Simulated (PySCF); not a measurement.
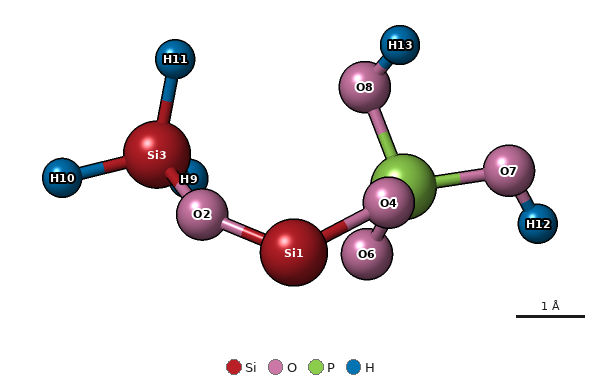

The input geometry (ball-and-stick view, seen at a tilt; atoms are numbered from 1 in the order of the input).

# Geometry relaxation, with input and output: Si2PH5O5

The run: geometry relaxation of Si2PH5O5, multiplicity 3. Method and program: PBE0-D3(BJ)/def2-SVP geometry optimisation, gas phase (PySCF 2.14.0).

Input
```
{"job": {"xc": "PBE0", "basis": "def2-SVP", "d3": "d3bj", "grid": 2, "kind": "geom", "shake": 0.01}, "charge": 0, "multiplicity": 3}
Si     0.080758    -0.981406    -1.920631
O      1.308870    -1.333513    -0.975249
Si     1.972915    -1.095690     0.496302
O     -0.829404     0.363000    -1.511879
P     -1.328482     0.516815    -0.004504
O     -1.653134    -0.701210     0.705777
O     -2.506120     1.577394    -0.135921
O     -0.161417     1.400285     0.652213
H      1.032391    -1.267616     1.603395
H      3.007550    -2.139912     0.438318
H      2.558326     0.253896     0.523036
H     -3.351217     1.131284    -0.087059
H     -0.120826     2.259300     0.223607
```

The first line tells a small driver script what to run in PySCF; the rest is the geometry in Å.

Hardware: 1 CPU thread, shared host.

Launched with:
```bash
OMP_NUM_THREADS=1 python <driver script> task.json out
```

Log
```
step   0  E = -1298.19881057  max force = 0.038847
step   1  E = -1298.20803819  max force = 0.009995
step   2  E = -1298.20956915  max force = 0.005161
step   3  E = -1298.20991516  max force = 0.003180
step   4  E = -1298.21035060  max force = 0.003984
step   5  E = -1298.21080322  max force = 0.007385
step   6  E = -1298.21117833  max force = 0.006210
step   7  E = -1298.21190776  max force = 0.002893
step   8  E = -1298.21191525  max force = 0.005091
step   9  E = -1298.21225494  max force = 0.002146
step  10  E = -1298.21239859  max force = 0.001205
step  11  E = -1298.21253680  max force = 0.001618
step  12  E = -1298.21264301  max force = 0.002720
step  13  E = -1298.21277404  max force = 0.003980
step  14  E = -1298.21288757  max force = 0.002320
step  15  E = -1298.21294553  max force = 0.000852
step  16  E = -1298.21294895  max force = 0.000345
optimisation converged
```

Trajectory as extended XYZ (Å, eV, eV/Å), 17 frames, from step=0 to step=16
```
13
Properties=species:S:1:pos:R:3:forces:R:3 step=0 energy=-35325.78896
Si    0.0808   -0.9814   -1.9206   -1.1511  -0.5448  -1.9976
O     1.3089   -1.3335   -0.9752    0.5648  -0.2917  -0.0422
Si    1.9729   -1.0957    0.4963    0.9781  -0.1708   0.5705
O    -0.8294    0.3630   -1.5119   -0.1729   0.4589  -0.2193
P    -1.3285    0.5168   -0.0045    0.1006   1.4408  -0.0648
O    -1.6531   -0.7012    0.7058   -0.1911  -1.5305   0.8095
O    -2.5061    1.5774   -0.1359   -0.0754   0.6215  -0.1302
O    -0.1614    1.4003    0.6522   -0.1134  -0.2327   0.1727
H     1.0324   -1.2676    1.6034   -0.3126  -0.1015   0.3166
H     3.0076   -2.1399    0.4383    0.4375  -0.1720   0.4898
H     2.5583    0.2539    0.5230    0.2286   0.3245   0.1196
H    -3.3512    1.1313   -0.0871   -0.5024  -0.1306   0.0368
H    -0.1208    2.2593    0.2236    0.2093   0.3291  -0.0616
13
Properties=species:S:1:pos:R:3:forces:R:3 step=1 energy=-35326.04006
Si    0.0666   -0.9986   -1.9403   -0.4074  -0.1492  -0.5140
O     1.3419   -1.3580   -0.9930    0.1727   0.0599   0.1055
Si    2.0795   -1.1519    0.4875    0.2317  -0.1538  -0.1953
O    -0.8635    0.3565   -1.5029    0.0235   0.0518   0.0837
P    -1.4010    0.5558    0.0045   -0.0561   0.2264   0.0372
O    -1.7397   -0.6665    0.7408    0.0282  -0.2435   0.1069
O    -2.5777    1.6296   -0.1799   -0.0032   0.1128  -0.0808
O    -0.2416    1.4401    0.6753   -0.1290  -0.0091  -0.0036
H     1.1356   -1.3415    1.6057   -0.1587  -0.0564   0.1457
H     3.1431   -2.1841    0.4703    0.1623  -0.0490   0.2223
H     2.6690    0.2067    0.5376    0.1064   0.1537   0.0552
H    -3.4375    1.1940   -0.1411   -0.0979   0.0013   0.0108
H    -0.1645    2.3004    0.2429    0.1276   0.0550   0.0265
13
Properties=species:S:1:pos:R:3:forces:R:3 step=2 energy=-35326.08172
Si    0.0270   -1.0570   -1.8829   -0.2654   0.0056  -0.1288
O     1.3594   -1.3952   -0.9879    0.2038   0.0889   0.1457
Si    2.1925   -1.1618    0.4456   -0.0313  -0.0405  -0.1262
O    -0.8708    0.3296   -1.4512    0.1470  -0.0586   0.0391
P    -1.5019    0.5627    0.0178   -0.0083   0.0103   0.0795
O    -1.9556   -0.6445    0.7217    0.0058  -0.0301   0.0174
O    -2.5962    1.7066   -0.2562   -0.0041   0.0080  -0.0328
O    -0.3469    1.3753    0.7820   -0.0798   0.0215  -0.0682
H     1.2818   -1.3110    1.6119   -0.0230  -0.0275   0.0085
H     3.2728   -2.1879    0.4721   -0.0090   0.0288   0.0399
H     2.7925    0.2042    0.4449    0.0161   0.0037  -0.0005
H    -3.4862    1.3314   -0.2822    0.0041   0.0144   0.0087
H    -0.1581    2.2301    0.3718    0.0441  -0.0243   0.0177
13
Properties=species:S:1:pos:R:3:forces:R:3 step=3 energy=-35326.09114
Si   -0.0039   -1.1017   -1.8680   -0.1302   0.0252   0.0573
O     1.3644   -1.3948   -1.0020    0.1635   0.0664  -0.0014
Si    2.1984   -1.1530    0.4280   -0.1123   0.0128   0.0054
O    -0.8785    0.2955   -1.4299    0.0982  -0.0707  -0.0082
P    -1.5167    0.5593    0.0321    0.0105  -0.0053   0.0286
O    -2.0088   -0.6273    0.7466    0.0030   0.0490  -0.0271
O    -2.5717    1.7334   -0.2727   -0.0158  -0.0264  -0.0006
O    -0.3458    1.3476    0.7950   -0.0478   0.0049  -0.0035
H     1.2965   -1.3945    1.5899    0.0214  -0.0018  -0.0145
H     3.3435   -2.1056    0.4454   -0.0154   0.0026  -0.0210
H     2.7154    0.2481    0.4686    0.0003  -0.0333  -0.0162
H    -3.4744    1.3903   -0.3013    0.0123   0.0079   0.0101
H    -0.1082    2.1854    0.3759    0.0121  -0.0314  -0.0089
13
Properties=species:S:1:pos:R:3:forces:R:3 step=4 energy=-35326.10298
Si   -0.0618   -1.2009   -1.7797    0.0484   0.0152   0.2049
O     1.3821   -1.4045   -1.0038    0.0502   0.0393  -0.1980
Si    2.2538   -1.1272    0.3919   -0.1179  -0.0279   0.1212
O    -0.8870    0.2276   -1.3697   -0.0032  -0.0224  -0.0501
P    -1.5877    0.5559    0.0517   -0.0212  -0.0381  -0.0111
O    -2.2118   -0.5779    0.7486   -0.0070   0.0945  -0.0675
O    -2.5270    1.8030   -0.3341    0.0074  -0.0413   0.0136
O    -0.4077    1.2620    0.8735    0.0295  -0.0027   0.0744
H     1.4243   -1.4815    1.5806    0.0357   0.0357  -0.0076
H     3.4769   -1.9744    0.3502   -0.0016  -0.0205  -0.0454
H     2.6581    0.3094    0.4508   -0.0185  -0.0159  -0.0096
H    -3.4527    1.5372   -0.4057    0.0071  -0.0116   0.0158
H    -0.0493    2.0539    0.4531   -0.0088  -0.0044  -0.0405
13
Properties=species:S:1:pos:R:3:forces:R:3 step=5 energy=-35326.11530
Si   -0.1726   -1.4034   -1.5015    0.2957  -0.0101   0.2721
O     1.4045   -1.4287   -0.9839   -0.1641  -0.0538  -0.3797
Si    2.3849   -1.1190    0.3220    0.0252  -0.0798   0.2644
O    -0.9220    0.0847   -1.2215   -0.1952   0.0840  -0.0729
P    -1.7432    0.5916    0.0803    0.0435   0.0174  -0.1183
O    -2.6276   -0.3857    0.7279    0.0027   0.0308  -0.0655
O    -2.4203    1.9315   -0.4950   -0.0015  -0.0109   0.0243
O    -0.5872    1.1663    1.0239    0.0660  -0.0580   0.1944
H     1.7885   -1.7095    1.5576    0.0069   0.0821  -0.0044
H     3.7186   -1.7293    0.0739   -0.0012  -0.0258  -0.0652
H     2.5598    0.3560    0.4736   -0.0498   0.0153   0.0162
H    -3.3630    1.8078   -0.6620   -0.0136  -0.0229   0.0180
H    -0.0102    1.8204    0.6123   -0.0145   0.0318  -0.0834
13
Properties=species:S:1:pos:R:3:forces:R:3 step=6 energy=-35326.12551
Si   -0.1768   -1.4204   -1.4650    0.2060  -0.0280   0.2130
O     1.4112   -1.4249   -0.9883   -0.1134  -0.0573  -0.3194
Si    2.3906   -1.1166    0.3205    0.0428  -0.0337   0.2136
O    -0.9302    0.0720   -1.2187   -0.1719   0.1183  -0.0955
P    -1.7511    0.5953    0.0758    0.0190  -0.0365  -0.0773
O    -2.6558   -0.3695    0.7131   -0.0259   0.0133  -0.0342
O    -2.4080    1.9446   -0.5001    0.0361  -0.0078   0.0094
O    -0.5917    1.1470    1.0300    0.0600  -0.0187   0.1397
H     1.8146   -1.7285    1.5536   -0.0055   0.0487   0.0047
H     3.7334   -1.6958    0.0467   -0.0028  -0.0173  -0.0388
H     2.5278    0.3605    0.4908   -0.0254   0.0104   0.0179
H    -3.3527    1.8322   -0.6645   -0.0151  -0.0208   0.0175
H    -0.0010    1.7867    0.6137   -0.0039   0.0294  -0.0507
13
Properties=species:S:1:pos:R:3:forces:R:3 step=7 energy=-35326.14536
Si   -0.1884   -1.4843   -1.2834   -0.1488  -0.0938  -0.0025
O     1.4393   -1.3992   -1.0118    0.1379  -0.0232  -0.0357
Si    2.4250   -1.0999    0.3069    0.0458   0.0916   0.0168
O    -0.9782    0.0118   -1.2075   -0.0445   0.1015  -0.1128
P    -1.7978    0.6012    0.0554   -0.0215  -0.0637   0.0948
O    -2.8094   -0.2867    0.6403   -0.0306  -0.0407   0.0556
O    -2.3325    1.9945   -0.5339    0.0147   0.0449  -0.0583
O    -0.6359    1.0565    1.0644    0.0507  -0.0006  -0.0672
H     1.9132   -1.7762    1.5303   -0.0273  -0.0543   0.0021
H     3.7846   -1.5832   -0.0534    0.0085   0.0053   0.0455
H     2.4536    0.3748    0.5478    0.0381   0.0019  -0.0008
H    -3.2845    1.9467   -0.6897   -0.0110   0.0202   0.0029
H     0.0212    1.6266    0.6419   -0.0121   0.0107   0.0596
13
Properties=species:S:1:pos:R:3:forces:R:3 step=8 energy=-35326.14556
Si   -0.1401   -1.4021   -1.4781   -0.2618  -0.0884  -0.0503
O     1.4546   -1.3545   -1.0578    0.2352   0.0942   0.0835
Si    2.3171   -1.0713    0.3560   -0.0300   0.0660  -0.0653
O    -0.9818    0.0678   -1.3231    0.0971   0.0288  -0.0970
P    -1.7005    0.5584    0.0389   -0.0896  -0.0847   0.1449
O    -2.6008   -0.4095    0.6777   -0.0170   0.0022   0.0549
O    -2.3602    1.9469   -0.4228    0.0111   0.0331  -0.0675
O    -0.4658    1.0323    0.9532   -0.0264   0.0135  -0.1207
H     1.6564   -1.7153    1.5236   -0.0133  -0.0668   0.0024
H     3.6850   -1.6103    0.1278   -0.0014   0.0094   0.0553
H     2.3748    0.4031    0.5918    0.0810  -0.0273  -0.0300
H    -3.3199    1.8528   -0.4854    0.0062   0.0267   0.0080
H     0.0914    1.6846    0.5056    0.0090  -0.0066   0.0818
13
Properties=species:S:1:pos:R:3:forces:R:3 step=9 energy=-35326.15480
Si   -0.1614   -1.4441   -1.3860   -0.1103  -0.0460   0.0009
O     1.4569   -1.3621   -1.0465    0.1063   0.0703   0.0258
Si    2.3725   -1.0726    0.3304   -0.0325  -0.0031  -0.0129
O    -0.9927    0.0341   -1.2780    0.0122   0.0125  -0.0678
P    -1.7561    0.5702    0.0445   -0.0119  -0.0319   0.0798
O    -2.7156   -0.3531    0.6628   -0.0112   0.0076   0.0080
O    -2.3432    1.9723   -0.4753    0.0275  -0.0159  -0.0371
O    -0.5464    1.0159    1.0033    0.0000  -0.0026  -0.0534
H     1.7612   -1.7345    1.5169   -0.0057  -0.0219  -0.0029
H     3.7382   -1.5975    0.0621    0.0013   0.0042   0.0253
H     2.4363    0.4007    0.5678    0.0269   0.0017  -0.0178
H    -3.3030    1.9194   -0.5727    0.0053   0.0111   0.0125
H     0.0634    1.6341    0.5782   -0.0079   0.0141   0.0395
13
Properties=species:S:1:pos:R:3:forces:R:3 step=10 energy=-35326.15871
Si   -0.1605   -1.4595   -1.3611   -0.0304  -0.0237  -0.0092
O     1.4662   -1.3414   -1.0555    0.0305   0.0620   0.0276
Si    2.3738   -1.0552    0.3289   -0.0228  -0.0264  -0.0113
O    -1.0089    0.0116   -1.2848   -0.0061  -0.0189  -0.0127
P    -1.7674    0.5594    0.0375    0.0123   0.0137   0.0282
O    -2.7532   -0.3402    0.6492   -0.0010   0.0012  -0.0022
O    -2.3149    1.9763   -0.4862    0.0159  -0.0196  -0.0217
O    -0.5542    0.9734    1.0066    0.0009  -0.0249  -0.0304
H     1.7517   -1.7243    1.5063    0.0006  -0.0009  -0.0038
H     3.7427   -1.5787    0.0746   -0.0003  -0.0010   0.0119
H     2.4423    0.4175    0.5675    0.0093   0.0066  -0.0084
H    -3.2768    1.9554   -0.5734    0.0042   0.0063   0.0142
H     0.0695    1.5883    0.5980   -0.0131   0.0256   0.0178
13
Properties=species:S:1:pos:R:3:forces:R:3 step=11 energy=-35326.16247
Si   -0.1420   -1.4581   -1.3868    0.0830   0.0126  -0.0132
O     1.4841   -1.2904   -1.0746   -0.0832   0.0556   0.0227
Si    2.3495   -1.0251    0.3426   -0.0032  -0.0543  -0.0064
O    -1.0320   -0.0094   -1.3231   -0.0151  -0.0566   0.0700
P    -1.7586    0.5313    0.0223    0.0270   0.0535  -0.0490
O    -2.7456   -0.3588    0.6459    0.0043   0.0047  -0.0228
O    -2.2894    1.9627   -0.4801    0.0006  -0.0217  -0.0109
O    -0.5238    0.9171    0.9758    0.0193  -0.0446   0.0135
H     1.6717   -1.6930    1.4901    0.0071   0.0253   0.0005
H     3.7181   -1.5729    0.1431   -0.0006  -0.0120  -0.0099
H     2.4490    0.4451    0.5844   -0.0142   0.0067  -0.0002
H    -3.2544    1.9729   -0.5211   -0.0016  -0.0009   0.0158
H     0.0837    1.5612    0.5890   -0.0233   0.0317  -0.0102
13
Properties=species:S:1:pos:R:3:forces:R:3 step=12 energy=-35326.16537
Si   -0.1209   -1.4540   -1.3983    0.1216   0.0328  -0.0260
O     1.4996   -1.2324   -1.0803   -0.1399   0.0300   0.0221
Si    2.3399   -1.0152    0.3609    0.0321  -0.0290  -0.0061
O    -1.0557   -0.0329   -1.3488   -0.0039  -0.0604   0.1091
P    -1.7536    0.5161    0.0087    0.0163   0.0490  -0.0926
O    -2.7308   -0.3669    0.6570    0.0012   0.0047  -0.0179
O    -2.2876    1.9462   -0.4935   -0.0111  -0.0071  -0.0112
O    -0.5007    0.9042    0.9375    0.0354  -0.0499   0.0332
H     1.6308   -1.7042    1.4762    0.0028   0.0292   0.0050
H     3.7055   -1.5770    0.1777   -0.0026  -0.0183  -0.0148
H     2.4592    0.4474    0.6371   -0.0201  -0.0023   0.0043
H    -3.2530    1.9724   -0.4850   -0.0047  -0.0038   0.0157
H     0.0776    1.5789    0.5583   -0.0272   0.0253  -0.0207
13
Properties=species:S:1:pos:R:3:forces:R:3 step=13 energy=-35326.16893
Si   -0.0552   -1.4333   -1.4388    0.1676   0.0546  -0.0277
O     1.5323   -1.0834   -1.0669   -0.2047  -0.0392   0.0099
Si    2.3290   -0.9875    0.4134    0.0671  -0.0020  -0.0224
O    -1.1027   -0.0936   -1.4050    0.0113  -0.0118   0.1393
P    -1.7472    0.4748   -0.0308   -0.0081  -0.0083  -0.1386
O    -2.6935   -0.3988    0.6736   -0.0095   0.0119  -0.0109
O    -2.3021    1.8946   -0.5386   -0.0261   0.0206  -0.0155
O    -0.4587    0.8812    0.8414    0.0725  -0.0221   0.0837
H     1.5417   -1.6909    1.4644   -0.0032   0.0273   0.0159
H     3.6659   -1.6233    0.2525   -0.0041  -0.0189  -0.0153
H     2.5285    0.4503    0.7592   -0.0296  -0.0038   0.0062
H    -3.2574    1.9537   -0.4106   -0.0099  -0.0089   0.0146
H     0.0296    1.6388    0.4935   -0.0234   0.0008  -0.0391
13
Properties=species:S:1:pos:R:3:forces:R:3 step=14 energy=-35326.17202
Si   -0.0555   -1.4293   -1.4586    0.1075   0.0274  -0.0013
O     1.5281   -1.1077   -1.0628   -0.1193  -0.0169  -0.0109
Si    2.3293   -0.9926    0.4120    0.0464   0.0041  -0.0050
O    -1.0844   -0.0776   -1.3992    0.0009  -0.0012   0.0726
P    -1.7409    0.4782   -0.0277   -0.0196  -0.0266  -0.0971
O    -2.6826   -0.4085    0.6664   -0.0055   0.0079   0.0032
O    -2.3109    1.8937   -0.5307   -0.0168   0.0258  -0.0163
O    -0.4598    0.8944    0.8515    0.0412  -0.0131   0.0582
H     1.5411   -1.6676    1.4807   -0.0040   0.0138   0.0103
H     3.6603   -1.6420    0.2562   -0.0049  -0.0099  -0.0084
H     2.5332    0.4506    0.7319   -0.0122  -0.0071   0.0045
H    -3.2685    1.9354   -0.4124   -0.0057  -0.0052   0.0141
H     0.0207    1.6555    0.5002   -0.0080   0.0010  -0.0237
13
Properties=species:S:1:pos:R:3:forces:R:3 step=15 energy=-35326.17360
Si   -0.0406   -1.4277   -1.4547   -0.0052  -0.0080  -0.0168
O     1.5324   -1.0927   -1.0495   -0.0002  -0.0037   0.0135
Si    2.3478   -0.9894    0.4180    0.0183   0.0159  -0.0033
O    -1.0816   -0.0867   -1.3956   -0.0063   0.0173  -0.0107
P    -1.7527    0.4734   -0.0366   -0.0137  -0.0438  -0.0046
O    -2.7028   -0.4095    0.6508   -0.0056   0.0026   0.0093
O    -2.3207    1.8872   -0.5478   -0.0061   0.0146  -0.0214
O    -0.4774    0.8909    0.8540    0.0054   0.0185   0.0168
H     1.5561   -1.6392    1.4997   -0.0030  -0.0065   0.0006
H     3.6626   -1.6677    0.2498    0.0002   0.0025   0.0063
H     2.5733    0.4519    0.7307    0.0065  -0.0036  -0.0009
H    -3.2766    1.9311   -0.4157   -0.0002   0.0019   0.0107
H    -0.0097    1.6611    0.5044    0.0098  -0.0076   0.0006
13
Properties=species:S:1:pos:R:3:forces:R:3 step=16 energy=-35326.17369
Si   -0.0336   -1.4246   -1.4636   -0.0011  -0.0054  -0.0028
O     1.5347   -1.0840   -1.0458    0.0077   0.0001   0.0075
Si    2.3502   -0.9834    0.4217    0.0011   0.0016  -0.0008
O    -1.0826   -0.0901   -1.4000   -0.0091   0.0139  -0.0109
P    -1.7549    0.4671   -0.0408   -0.0025  -0.0141   0.0065
O    -2.7045   -0.4156    0.6477    0.0003  -0.0008   0.0008
O    -2.3244    1.8809   -0.5519   -0.0041   0.0013  -0.0178
O    -0.4797    0.8860    0.8508   -0.0060   0.0094   0.0111
H     1.5522   -1.6250    1.5040    0.0004  -0.0033  -0.0008
H     3.6597   -1.6730    0.2583    0.0017   0.0029   0.0017
H     2.5874    0.4565    0.7308    0.0032   0.0010  -0.0017
H    -3.2786    1.9279   -0.4088    0.0011   0.0015   0.0105
H    -0.0158    1.6601    0.5049    0.0072  -0.0080  -0.0033
```

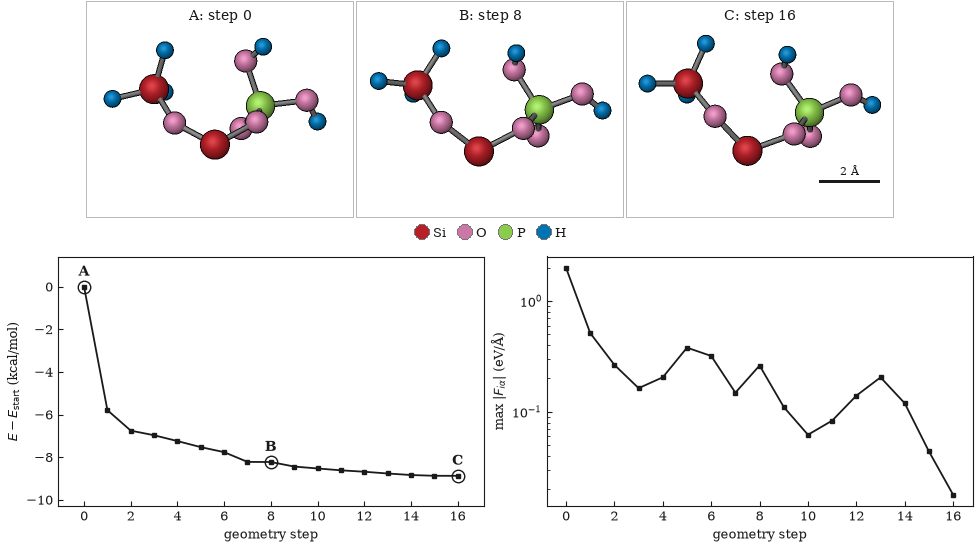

Frames of the relaxation (ball-and-stick view, seen at a tilt) above the curves, on which the letters mark them (steps are counted from 0).

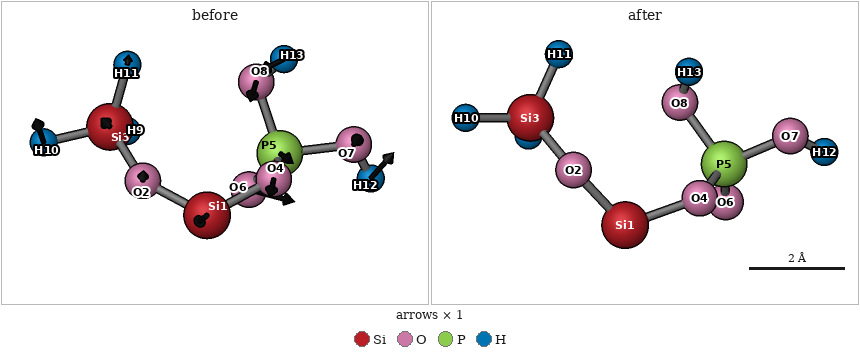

Before (left) and after (right) the relaxation, at one scale (ball-and-stick view, seen at a tilt). The black arrows give the displacements, at true length. The atom that moves furthest after the best rigid fit is O6 (1.09 Å). By element the largest moves are O 1.09 Å, H 0.88 Å, Si 0.65 Å, P 0.42 Å. Among the contacts that change: Si1–O2 1.589 → 1.658 Å, O2–Si3 1.632 → 1.682 Å, Si3–H9 1.463 → 1.490 Å, Si1–O4 1.674 → 1.699 Å. Among the angles that change: Si1–O2–Si3 144.9° → 133.7°, O2–Si3–H10 98.5° → 107.6°, Si1–O4–P5 118.6° → 124.0°. The energy falls by 8.87 kcal/mol in 16 geometry steps. Largest force component: 2 eV/Å at the start, 0.018 eV/Å at the end. (Atoms are counted from 1 in the order of the input.)

Summary

```json
{"quantity": "outcome", "value": "converged"}
{"quantity": "total energy", "value": "−1298.212949 hartree"}
{"quantity": "⟨S²⟩", "value": "2.002"}
{"quantity": "dipole moment", "value": "2.24 D"}
{"quantity": "point group", "value": "C1"}
{"quantity": "wall time", "value": "5.9 min"}
{"quantity": "peak memory", "value": "0.77 GiB"}
```

Hardware: one thread of Arm Neoverse V2. The machine was shared with other jobs.
